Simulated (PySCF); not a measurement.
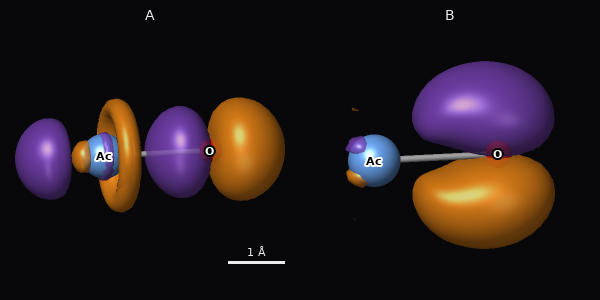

The picture shows: AcO (doublet). Two frontier β-spin orbitals, each drawn at the value that holds 80 % of its norm (orange and purple are the two phases), in no order; of a degenerate pair one member is drawn.

Theory: PBE0/ANO-RCC-VDZP, spin-free X2C-1e, Gaussian nucleus, at a bond length of 1.963 Å in PySCF 2.14.0.

Question: Label each orbital by symmetry, say whether it is occupied, and order them by energy.

Answer: Orbital B: π, occupied in this spin, −7.23 eV; mainly on O (80 %).
Orbital A: σ, occupied in this spin, −6.66 eV; mainly on O (75 %).
